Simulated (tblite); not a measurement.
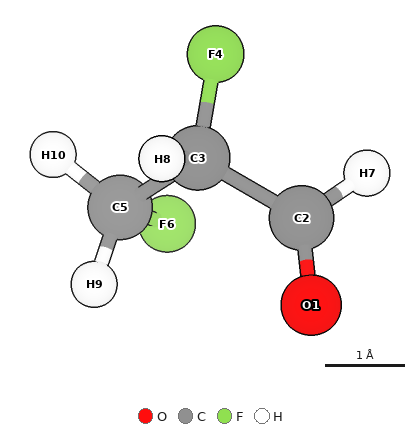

Fig. 1: The structure as given in the input (ball-and-stick view, seen at a tilt; atoms are numbered from 1 in the order of the input).

**Molecular dynamics, with input and output: C3H4F2O (part 1 of 2)**

C3H4F2O, computed with GFN2-xTB Langevin dynamics, gas phase (tblite 0.8.0).

The program's output
```
t/fs     T/K      E/eV
    0.0   169.5   -597.44885
   25.0    87.8   -597.33682
   50.0   187.3   -597.30417
   75.0   216.1   -597.30867
  100.0   137.5   -597.28984
  125.0   141.9   -597.23780
  150.0   144.0   -597.32720
  175.0   134.2   -597.33897
  200.0   129.1   -597.30850
  225.0   176.9   -597.29898
  250.0   170.2   -597.33428
  275.0   179.0   -597.22764
  300.0   145.4   -597.15098
  325.0   174.7   -597.22820
  350.0   195.5   -597.20493
  375.0   207.0   -597.30990
  400.0   161.0   -597.37720
  425.0   142.7   -597.31286
  450.0   182.2   -597.34650
  475.0   102.6   -597.36267
  500.0    84.9   -597.26727
  525.0   149.5   -597.24904
  550.0   136.8   -597.21078
  575.0   153.4   -597.26436
  600.0   220.3   -597.21486
  625.0   251.5   -597.28777
  650.0   183.2   -597.24505
  675.0   209.4   -597.23970
  700.0   236.5   -597.29800
  725.0   148.3   -597.19471
  750.0   228.9   -597.26493
  775.0   258.6   -597.28973
  800.0   217.7   -597.25911
  825.0   339.2   -597.31692
  850.0   194.8   -597.21028
  875.0   243.7   -597.23212
  900.0   253.8   -597.20495
  925.0   162.7   -597.13902
  950.0   185.3   -597.16953
  975.0   168.2   -597.14570
 1000.0   221.9   -597.21299
```

Trajectory as extended XYZ (Å, eV, eV/Å), 41 frames, from step=0 to step=40
```
10
Properties=species:S:1:pos:R:3:forces:R:3 step=0 time_fs=0.0 energy=-597.44885 temperature=169.5
O     2.0861   -0.5061    0.4108   -0.0010   0.0054  -0.0021
C     1.3562    0.0204   -0.3732    0.0011  -0.0070  -0.0032
C     0.0144    0.6269    0.0035    0.0015  -0.0037  -0.0008
F    -0.4681    1.3710   -1.0448    0.0017   0.0022   0.0031
C    -0.9875   -0.4707    0.3790   -0.0012  -0.0013  -0.0006
F    -1.0012   -1.4616   -0.5617   -0.0001   0.0003  -0.0050
H     1.5789    0.1017   -1.4506    0.0008   0.0021   0.0050
H     0.1261    1.3091    0.8567    0.0024   0.0033  -0.0042
H    -0.6958   -0.9275    1.3291   -0.0026   0.0020   0.0046
H    -2.0003   -0.0585    0.4287   -0.0026  -0.0032   0.0030
10
Properties=species:S:1:pos:R:3:forces:R:3 step=1 time_fs=25.0 energy=-597.33682 temperature=87.8
O     2.0602   -0.4797    0.4124   -0.2836   0.1812  -0.6430
C     1.2790   -0.0933   -0.4132    0.1468  -0.1939   0.0364
C    -0.0057    0.6315   -0.0176    0.6934  -0.4534  -0.2696
F    -0.4962    1.4126   -1.0176   -0.0307   0.1196  -0.2613
C    -0.9875   -0.4639    0.3634   -1.2799   0.5719  -0.9773
F    -1.0001   -1.5047   -0.5418    0.0829   0.3811   0.2738
H     1.3444   -0.2879   -1.5056    0.2187   0.0372   0.3057
H     0.2495    1.2668    0.8221   -0.3006   0.3138   0.4002
H    -0.7306   -0.8365    1.3105    0.4161  -0.7823   1.2981
H    -2.0193   -0.0528    0.4021    0.3369  -0.1753  -0.1630
10
Properties=species:S:1:pos:R:3:forces:R:3 step=2 time_fs=50.0 energy=-597.30417 temperature=187.3
O     2.0445   -0.4986    0.3879    0.5320  -0.2447   0.1299
C     1.2688   -0.1495   -0.4325   -1.5961   0.5982  -0.9545
C    -0.0608    0.5973   -0.0204    1.1817  -0.7678  -0.3267
F    -0.5395    1.4061   -1.0217    0.0324  -0.3856   0.0922
C    -1.0561   -0.4926    0.4097   -0.4939   1.3420   0.0185
F    -1.0486   -1.5125   -0.4612    0.0693  -0.7710  -0.3807
H     1.3173   -0.3424   -1.5465    0.2058   0.1020   0.8095
H     0.2260    1.2329    0.8044   -0.2264   0.3787   0.4601
H    -0.8390   -0.8367    1.4103    0.3663  -0.3514   0.2686
H    -2.0745   -0.0843    0.4176   -0.0712   0.0996  -0.1169
10
Properties=species:S:1:pos:R:3:forces:R:3 step=3 time_fs=75.0 energy=-597.30867 temperature=216.1
O     1.9716   -0.5395    0.2813   -0.5341   0.3382  -0.5882
C     1.1576   -0.0624   -0.4647    0.7234  -0.4186  -0.0298
C    -0.1138    0.6263   -0.0046    0.5599  -0.4870  -0.1710
F    -0.5952    1.3491   -1.0423   -0.2964   0.6610  -0.4572
C    -1.1391   -0.4316    0.3986    0.6443   0.5968   2.3798
F    -1.1402   -1.5279   -0.3624   -0.0735  -0.4323  -0.4311
H     1.2357   -0.1132   -1.5915    0.0140   0.0205   0.7371
H     0.0808    1.2888    0.8493   -0.0899   0.0793  -0.1534
H    -0.8367   -0.7050    1.4697   -0.5437  -0.1350  -1.1400
H    -2.1111    0.0535    0.4128   -0.4038  -0.2228  -0.1462
10
Properties=species:S:1:pos:R:3:forces:R:3 step=4 time_fs=100.0 energy=-597.28984 temperature=137.5
O     1.9706   -0.5590    0.1747    0.8353  -0.5835   0.8329
C     1.1495   -0.0656   -0.5054   -1.0596   0.7656  -1.3216
C    -0.1322    0.6179   -0.0221   -0.1903   0.2214   0.1559
F    -0.6534    1.3177   -1.0902   -0.0247  -0.0205  -0.1001
C    -1.2342   -0.3503    0.4959    1.0789  -0.0505   0.0638
F    -1.1843   -1.5062   -0.2844   -0.4619   0.8304   0.7143
H     1.2195    0.0037   -1.6333    0.0012  -0.1345   0.6357
H     0.0785    1.4025    0.7319    0.0521  -0.4075  -0.0270
H    -1.0068   -0.6367    1.5657   -0.4119   0.1621  -1.0730
H    -2.1825    0.2072    0.3615    0.1809  -0.7831   0.1192
10
Properties=species:S:1:pos:R:3:forces:R:3 step=5 time_fs=125.0 energy=-597.23780 temperature=141.9
O     1.9538   -0.5754    0.1218   -0.2068   0.2035   0.1129
C     1.1332   -0.0246   -0.5493    0.2064  -0.4850  -0.2065
C    -0.1473    0.6204   -0.0544    0.1003  -0.0454  -0.5531
F    -0.6945    1.2931   -1.1134   -0.1725   0.2859  -0.5350
C    -1.2099   -0.3235    0.5007   -0.1671  -0.1462  -1.0003
F    -1.2549   -1.5414   -0.2201   -0.2846   1.5079   0.6985
H     1.2206    0.0262   -1.6567   -0.0567   0.0863   0.1945
H     0.0412    1.3961    0.6768    0.2779   0.1950   0.5247
H    -0.9109   -0.5718    1.5018   -0.2884  -0.2759   0.5891
H    -2.1600    0.2917    0.4081    0.5913  -1.3262   0.1752
10
Properties=species:S:1:pos:R:3:forces:R:3 step=6 time_fs=150.0 energy=-597.32720 temperature=144.0
O     1.8971   -0.5799    0.1411    0.1615   0.0175   0.0071
C     1.1224   -0.0432   -0.5907   -0.1264  -0.4257  -0.0999
C    -0.1557    0.6120   -0.1062    0.3663  -0.2444  -0.3261
F    -0.6892    1.3323   -1.1431   -0.3621  -0.1136  -0.0598
C    -1.1551   -0.3687    0.5477    0.0724   1.1953  -1.0003
F    -1.2459   -1.5301   -0.1378   -0.3288  -0.1566  -0.2057
H     1.2382   -0.0249   -1.6937    0.0100   0.0827   0.1810
H     0.0915    1.3246    0.6603    0.2098   0.6198   0.5103
H    -0.7650   -0.5971    1.5181   -0.0817  -0.1678   0.7555
H    -2.1055    0.2060    0.5286    0.0791  -0.8071   0.2379
10
Properties=species:S:1:pos:R:3:forces:R:3 step=7 time_fs=175.0 energy=-597.33897 temperature=134.2
O     1.8759   -0.6314    0.2130    0.5355  -0.3395   0.6822
C     1.1119   -0.1223   -0.5350   -0.2830   0.1574  -0.5646
C    -0.1115    0.6585   -0.1008   -0.0060  -0.6705  -0.2123
F    -0.6669    1.2894   -1.1984   -0.0446  -0.2805   0.4255
C    -1.1088   -0.3419    0.5971    0.7778   0.8146  -0.7701
F    -1.2512   -1.5132   -0.0932    0.3041   0.1460   0.0269
H     1.2276   -0.1900   -1.6214   -0.0500   0.0276  -0.3381
H     0.2422    1.4438    0.5739   -0.3884   0.0338   0.2308
H    -0.6896   -0.5649    1.5802   -0.3139  -0.0437   0.0338
H    -2.0759    0.1313    0.5583   -0.5316   0.1547   0.4859
10
Properties=species:S:1:pos:R:3:forces:R:3 step=8 time_fs=200.0 energy=-597.30850 temperature=129.1
O     1.8785   -0.6886    0.2851   -0.3403   0.1780  -0.1701
C     1.1239   -0.1624   -0.4853    0.2131  -0.0365   1.3775
C    -0.1288    0.6202   -0.0448    0.6186   0.2837  -0.9922
F    -0.6633    1.1670   -1.2039    0.0396   0.1740   0.3822
C    -1.1454   -0.3072    0.6040    0.3754   1.1632   1.3260
F    -1.2479   -1.4478   -0.0647   -0.2379  -1.1581  -0.7334
H     1.2927   -0.1829   -1.5461   -0.0968   0.0438  -0.8286
H     0.1848    1.4558    0.6245   -0.3686  -0.4002  -0.3477
H    -0.6810   -0.5421    1.5953   -0.8057   0.0765  -0.2827
H    -2.1511    0.1767    0.6269    0.6024  -0.3245   0.2689
10
Properties=species:S:1:pos:R:3:forces:R:3 step=9 time_fs=225.0 energy=-597.29898 temperature=176.9
O     1.9554   -0.6499    0.3387    0.0252   0.0616   0.1022
C     1.1580   -0.1793   -0.4165    0.3034  -0.3359   0.7450
C    -0.0723    0.5908    0.0022   -0.0091   0.7069  -1.1652
F    -0.6203    1.0638   -1.1992    0.0608   0.1721   0.3804
C    -1.1438   -0.2704    0.6465    0.6810   0.4202   0.8840
F    -1.2550   -1.3897   -0.0814   -0.4059  -0.9188  -0.3880
H     1.2322   -0.3012   -1.4913    0.0033   0.0051  -0.5569
H     0.1745    1.4877    0.5827   -0.0135  -0.1409   0.1362
H    -0.8005   -0.5828    1.6710   -0.6280   0.4246  -0.6262
H    -2.0775    0.3056    0.5597   -0.0172  -0.3948   0.4884
10
Properties=species:S:1:pos:R:3:forces:R:3 step=10 time_fs=250.0 energy=-597.33428 temperature=170.2
O     2.0348   -0.5510    0.4464    0.2741  -0.0079   0.3696
C     1.2278   -0.2034   -0.3515   -0.4145  -0.2975  -0.9642
C    -0.0136    0.6148   -0.0355   -0.3866  -0.2504  -0.2285
F    -0.6066    1.0378   -1.2013    0.0883  -0.0061  -0.2642
C    -1.0686   -0.2462    0.7049    0.2483  -0.4699  -1.6107
F    -1.2752   -1.3944   -0.0904    0.0986   0.8032   0.7171
H     1.2716   -0.5030   -1.4371    0.0201   0.2189   0.5142
H     0.2666    1.5375    0.4633   -0.0320   0.0959   0.6003
H    -0.7054   -0.5972    1.6475    0.0955  -0.0814   0.6544
H    -2.0272    0.2732    0.7205    0.0082  -0.0048   0.2118
10
Properties=species:S:1:pos:R:3:forces:R:3 step=11 time_fs=275.0 energy=-597.22764 temperature=179.0
O     2.0662   -0.4269    0.5620   -0.6623   0.0715  -0.5738
C     1.2794   -0.1826   -0.3140    1.1382  -0.2961  -1.2315
C     0.0000    0.5756   -0.1150    0.5950   0.8880   1.1457
F    -0.5695    1.0369   -1.2473   -0.3804  -0.4480  -0.7712
C    -0.8953   -0.3186    0.7376   -0.8968  -0.3888  -0.6579
F    -1.3254   -1.3893   -0.0660    0.6379   0.4588   0.8616
H     1.4592   -0.4712   -1.4157   -0.1168   0.1586   1.1058
H     0.2499    1.5300    0.4039   -0.0660  -0.4791   0.4155
H    -0.3323   -0.6622    1.6240   -0.3000  -0.1515  -0.4699
H    -1.8340    0.1678    1.0123    0.0511   0.1866   0.1758
10
Properties=species:S:1:pos:R:3:forces:R:3 step=12 time_fs=300.0 energy=-597.15098 temperature=145.4
O     2.0855   -0.4342    0.5705    1.0566  -0.3584   0.8124
C     1.3634   -0.1768   -0.3212   -1.1660   0.2555  -2.1948
C     0.0476    0.5620   -0.0899   -0.5444   0.6551  -0.4487
F    -0.5706    1.0143   -1.2494    0.4278  -0.4511   0.1294
C    -0.8626   -0.3861    0.6776   -0.3710   0.2106   1.3765
F    -1.3865   -1.4097   -0.0097    0.3720  -0.9322  -0.7786
H     1.5027   -0.5441   -1.4218   -0.0991   0.5349   1.3685
H     0.0737    1.4796    0.5382    0.6618  -0.4284  -0.1229
H    -0.2468   -0.7759    1.5338   -0.6435   0.1337  -0.4837
H    -1.7769    0.1208    1.0172    0.3058   0.3805   0.3419
10
Properties=species:S:1:pos:R:3:forces:R:3 step=13 time_fs=325.0 energy=-597.22820 temperature=174.7
O     2.1065   -0.4679    0.5149    0.8106  -0.6265   0.0673
C     1.3818   -0.1630   -0.3752   -0.5440   0.9467  -0.0319
C     0.0449    0.4849   -0.0140   -1.5479  -0.0836  -1.5305
F    -0.5502    0.9338   -1.2257    0.3116  -0.3230   0.9701
C    -0.9606   -0.4263    0.7491    0.6688  -0.1560  -0.0045
F    -1.3692   -1.4503   -0.0363   -0.1105  -0.3226  -0.2355
H     1.6419   -0.1868   -1.4809   -0.3653  -0.1485   0.9537
H     0.0973    1.3686    0.6094    0.6349   0.3617   0.1128
H    -0.4311   -0.8753    1.6065   -0.0474   0.1613  -0.0950
H    -1.8646    0.0903    1.0927    0.1891   0.1905  -0.2064
10
Properties=species:S:1:pos:R:3:forces:R:3 step=14 time_fs=350.0 energy=-597.20493 temperature=195.5
O     2.1486   -0.5499    0.4404   -1.1528   0.3818  -0.4892
C     1.2917   -0.1295   -0.3055    2.2611  -0.5133   0.2374
C     0.0064    0.4799    0.0369   -2.5203   0.2241  -1.1423
F    -0.5981    0.8627   -1.1838    0.4407   0.1891   0.3089
C    -1.0353   -0.4432    0.6708    0.2861  -0.9880   0.2445
F    -1.3450   -1.5258   -0.1231    0.2063   0.4336   0.0391
H     1.4535   -0.0977   -1.4004   -0.0030  -0.1875   0.0131
H    -0.0085    1.3921    0.6166    0.5507   0.3299   0.3895
H    -0.6068   -0.8581    1.5719    0.1737  -0.2039   0.5601
H    -1.9696    0.0503    0.9033   -0.2424   0.3342  -0.1613
10
Properties=species:S:1:pos:R:3:forces:R:3 step=15 time_fs=375.0 energy=-597.30990 temperature=207.0
O     2.1047   -0.5620    0.4359    0.2054  -0.0592   0.7904
C     1.2673   -0.2060   -0.3248   -0.1422  -0.3303  -0.9983
C    -0.0642    0.4029   -0.0129   -1.2762   1.1238   0.4806
F    -0.6458    0.9052   -1.1696    0.2133  -0.3917  -0.0663
C    -1.1156   -0.5238    0.6752    1.4614  -0.4507  -0.3698
F    -1.2676   -1.5915   -0.1707   -0.3490  -0.0845   0.1738
H     1.4098   -0.3128   -1.4159   -0.0489   0.0761  -0.1258
H     0.0578    1.3296    0.5751    0.1890  -0.2886   0.3688
H    -0.6902   -0.9310    1.6082   -0.1557   0.2192  -0.1278
H    -2.0817   -0.0579    0.8299   -0.0972   0.1859  -0.1255
10
Properties=species:S:1:pos:R:3:forces:R:3 step=16 time_fs=400.0 energy=-597.37720 temperature=161.0
O     1.9932   -0.5223    0.4429    0.5695  -0.1876   0.3834
C     1.1964   -0.2357   -0.3932   -0.0849   0.0437   0.2603
C    -0.1107    0.4307   -0.0233   -0.2870   0.4123  -0.3171
F    -0.6986    0.9566   -1.1548   -0.1523  -0.2377  -0.0546
C    -1.0406   -0.6015    0.6466   -0.0390   0.0738   0.1757
F    -1.2312   -1.6954   -0.1644    0.2345   0.2540   0.3109
H     1.3495   -0.4922   -1.4471   -0.2263   0.1348  -0.2351
H     0.0119    1.3246    0.6239    0.1921  -0.5734   0.0938
H    -0.6082   -0.9434    1.6215   -0.2789   0.1944  -0.7490
H    -2.0300   -0.1422    0.7751    0.0723  -0.1141   0.1317
10
Properties=species:S:1:pos:R:3:forces:R:3 step=17 time_fs=425.0 energy=-597.31286 temperature=142.7
O     2.0056   -0.5739    0.4432   -0.0711  -0.1812   0.3028
C     1.1779   -0.2842   -0.3648    0.5980   0.7956  -0.5280
C    -0.1265    0.4304   -0.0011    0.7093   0.1730  -0.8500
F    -0.7298    0.9832   -1.1105    0.0909  -0.2184   0.0219
C    -0.9581   -0.6346    0.6282   -1.2521  -0.4251   1.5680
F    -1.1214   -1.7415   -0.1604    0.3562   0.1194   0.1715
H     1.3692   -0.4534   -1.4466   -0.4564  -0.0052   0.1606
H     0.0327    1.2716    0.6823    0.1195  -0.1410   0.1498
H    -0.4816   -0.9097    1.6127   -0.2830  -0.1347  -0.8883
H    -1.9840   -0.2831    0.8477    0.1884   0.0177  -0.1083
10
Properties=species:S:1:pos:R:3:forces:R:3 step=18 time_fs=450.0 energy=-597.34650 temperature=182.2
O     2.0632   -0.6152    0.3861   -0.6507   0.2089   0.0232
C     1.2330   -0.2199   -0.3854    0.6159   0.0134  -0.0142
C    -0.1308    0.3871    0.0281    0.7492  -0.3520  -0.1776
F    -0.7223    0.9625   -1.0527   -0.2512  -0.0276  -0.4243
C    -0.9966   -0.7036    0.6406   -0.9761   0.1042  -0.2281
F    -1.0169   -1.7714   -0.2139   -0.0947  -0.1720   0.1784
H     1.4677   -0.2648   -1.4780   -0.6419   0.1943   0.3045
H     0.0022    1.1970    0.7341    0.2464   0.2375   0.4693
H    -0.6205   -1.0201    1.6011    0.4943  -0.2566   0.2794
H    -2.0564   -0.3963    0.8097    0.5090   0.0500  -0.4106
10
Properties=species:S:1:pos:R:3:forces:R:3 step=19 time_fs=475.0 energy=-597.36267 temperature=102.6
O     2.0628   -0.5837    0.3302    0.4713   0.0140   0.5835
C     1.2321   -0.1402   -0.3990    0.4998  -0.9654  -0.3172
C    -0.0993    0.3630    0.0590    0.0461   0.2075   0.4578
F    -0.7126    0.9004   -1.0197   -0.5986   0.5686  -0.5268
C    -0.9895   -0.7530    0.6220   -0.0234   0.1994  -0.1899
F    -0.9742   -1.8220   -0.2220   -0.0782  -0.1475   0.0100
H     1.3800   -0.2180   -1.4931   -0.3171   0.3759  -0.0111
H     0.0296    1.1593    0.8167   -0.0978  -0.1554  -0.1348
H    -0.6917   -1.0916    1.6039    0.4231  -0.1208   0.2871
H    -2.0089   -0.3787    0.6847   -0.3252   0.0238  -0.1586
10
Properties=species:S:1:pos:R:3:forces:R:3 step=20 time_fs=500.0 energy=-597.26727 temperature=84.9
O     2.1810   -0.5321    0.3365   -0.4420   0.1006   0.5360
C     1.2769   -0.1911   -0.3639    0.4240  -0.0985  -1.2231
C    -0.0834    0.3268    0.0456   -0.5546  -0.0778   0.2315
F    -0.7725    0.9036   -1.0254    0.7855  -0.1163   0.5792
C    -0.9944   -0.7783    0.6086    1.9116  -0.8179   1.2857
F    -1.0042   -1.8981   -0.1602   -0.0957   0.0424  -0.2811
H     1.4172   -0.2224   -1.4710   -0.3201   0.0761   0.1429
H     0.0670    1.0768    0.8456   -0.2649   0.0440  -0.3667
H    -0.6359   -1.1092    1.6181    0.2632   0.1800  -0.5541
H    -1.9706   -0.4518    0.7926   -1.7070   0.6675  -0.3502
10
Properties=species:S:1:pos:R:3:forces:R:3 step=21 time_fs=525.0 energy=-597.24904 temperature=149.5
O     2.1241   -0.4726    0.3332    0.9394  -0.4453   0.5675
C     1.2611   -0.2255   -0.4439    0.4939  -0.0992  -0.5944
C    -0.0576    0.2599    0.0571   -1.1493   0.3519  -0.5045
F    -0.7120    0.9237   -0.9823    0.0919  -0.1620   0.4785
C    -0.9848   -0.8278    0.6280   -0.1863   0.2020   1.6438
F    -1.0154   -1.9513   -0.1226   -0.0819  -0.0359  -0.1528
H     1.4654   -0.2903   -1.5461   -0.6211   0.0858   0.4590
H     0.1300    0.9882    0.8607   -0.1239   0.0717  -0.1635
H    -0.7036   -1.1172    1.6836    0.4416   0.0684  -0.9430
H    -2.0101   -0.4401    0.7977    0.1958  -0.0372  -0.7905
```

Cost: the tblite run behind this (10 atoms in its input) took 20 s of wall time on one thread of AMD EPYC, with a peak memory of 0.18 GiB. The host was shared, so the time is rough.
